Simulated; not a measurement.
# Cs$_{3}$Rb$_{3}$B: what the fields show

The calculation's input:

```
crystal:
  lattice:
    - [7.7628893502, 0.0, 0.0]
    - [2.4738852015, 7.6778811805, 0.0]
    - [2.456030511, 0.2954521916, 8.8293021305]
  atoms:
    - { symbol: Cs, position: [0.5, 0.0, 0.5] }
    - { symbol: Cs, position: [0.5, 0.5, 0.5] }
    - { symbol: Cs, position: [0.5, 0.5, 0.0] }
    - { symbol: Rb, position: [0.0, 0.5, 0.5] }
    - { symbol: Rb, position: [0.8718471562, 0.9161610938, 0.8491750254] }
    - { symbol: Rb, position: [0.1281528438, 0.0838389062, 0.1508249746] }
    - { symbol: B, position: [0.0, 0.0, 0.5] }
basis:
  ecutwfc: 420
kpoints:
  mp_grid: { grid: [4, 4, 4] }
hamiltonian:
  xc: pbe
scf:
  occupations: { method: gaussian, width: 0.1 }
output:
  forces: true
  stress: true
  eigenvalues: true
  write_density: true
  write_potential: true
  elf: true
  volumetric_format: npy
relax:
  adjacent_minimum: "off"
  f_tol: 0.01
  max_steps: 80
  cell: { stress_tol: 0.05 }
```

Command:

```sh
dft run input.yaml --threads 1 --pin off --max-ram 2560MiB --backend cpu --events-out ev --progress --plain --runs-dir out
```

Below, planes, directions and counts refer to the conventional cell (a = 14.46 Å, b = 8.68 Å, c = 10.01 Å, α = 89.98°, β = 117.33°, γ = 90.03°).

The fields are those of the relaxed geometry.

Space group C2/m; a generated structure, not necessarily the stable one; computed without spin polarisation.

Theory: DFT PBE, scalar-relativistic, plane waves, PAW.

Core electrons are frozen (PAW), and the valence fields are smoothed inside the atomic spheres.

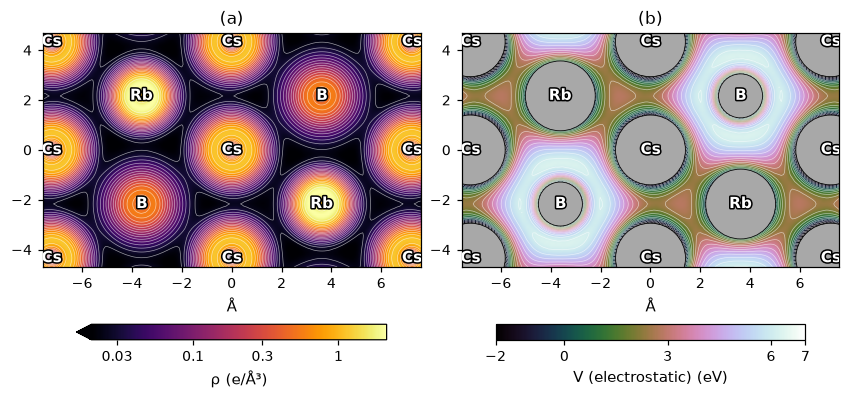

Figure 1. (a) valence pseudo-density; (b) electrostatic potential energy of an electron on the (001) plane of the conventional cell. Grey discs cover the atomic cores in the potential map.

Interpret the plot.

Answer. The section cuts through Cs, Rb and B sites. Cs–B (4.21 Å): the density is about 0.03 e/Å³ at the midpoint. Between the atoms the lowest density in this plane is 0.02 e/Å³. Outside the cores the potential energy rises away from the atoms and is highest about 1.7 Å from the nearest atoms; its zero is arbitrary.

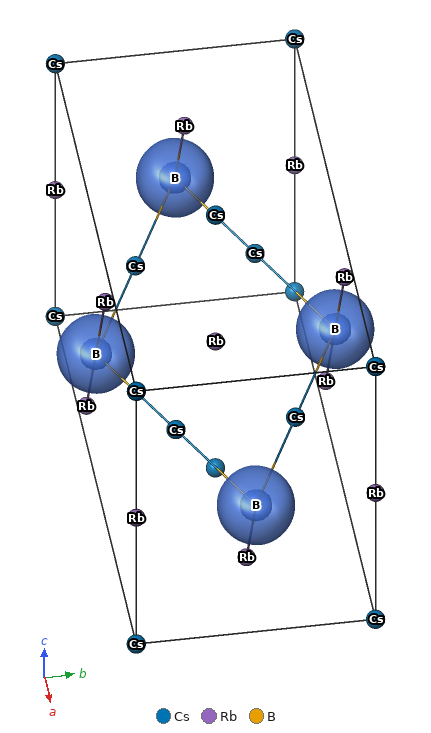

Figure 2. Isosurface of the electron localisation function at 0.7 (blue), seen at an oblique angle. Only the valence region is drawn (cores and ρ < 0.01 e/Å³ removed). Sticks mark near contacts.

Where are the electrons localised?

Answer. At this value the surface marks out two regions wrapped around B (the valence shell of each), counted in one cell of 14 atoms. Regions shared between cells count once. Along the contacts the grid gives the following. Rb–B (3.17 Å): the ELF peaks at about 0.85 in the valence shell of B, 0.8 Å from its nucleus, and drops to about 0.10 between the two atoms; no localised pair shows between them. Cs–B (4.21 Å): the ELF is about 0.05 at the midpoint (no localised pair shows between them).

Does the calculation make it a metal, or give it a gap?

Answer. It is metallic or semimetallic at this level of theory: no gap opens.

Timing: the PBE cell relaxation behind this (7 atoms in its input) took 13 min on one thread of Arm Neoverse V1, with a peak memory of 0.99 GiB. The host was shared with other jobs. The program was a development build.
